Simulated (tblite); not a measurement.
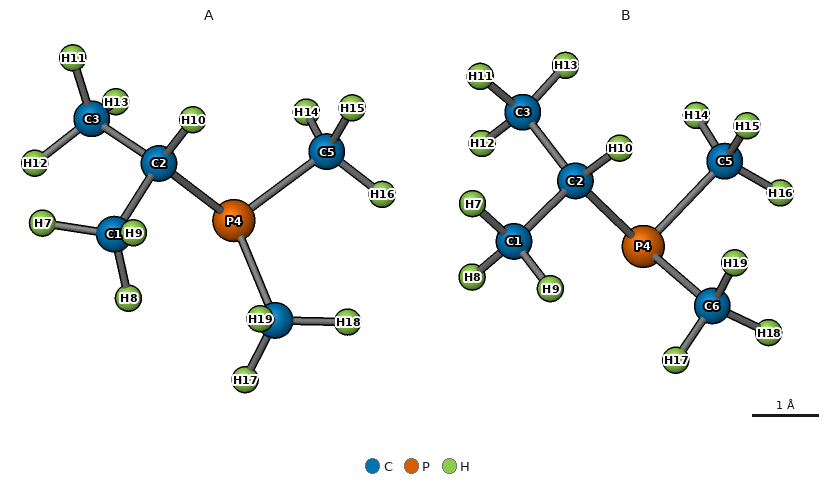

Two geometries of C5H13P, drawn at one scale. One is the start of a relaxation, the other its converged end. Style: ball-and-stick. Shown at a tilt.

These are results of GFN2-xTB geometry optimisation, gas phase in tblite 0.8.0, not measurements. 

> Which of the two is the end point?

Structure B is the relaxed one. The largest moves after the best rigid fit, 1.24 Å, are those of H8 and H19. Largest moves by element: H 1.24 Å, P 0.43 Å, C 0.43 Å. Near-neighbour distances that change, for instance: C2–C3 1.487 → 1.525 Å, C2–P4 1.853 → 1.882 Å, C5–H16 1.116 → 1.089 Å, C1–H7 1.111 → 1.090 Å. Bond angles that change, for instance: C2–P4–C5 113.1° → 98.5°, C5–P4–C6 110.2° → 96.8°, C2–P4–C6 107.3° → 98.6°. Groups turn about C1–C2 by about 45°, P4–C6 by about 40°, C2–C3 by about 40°. The energy falls by 112.0 kJ/mol in 137 geometry steps.
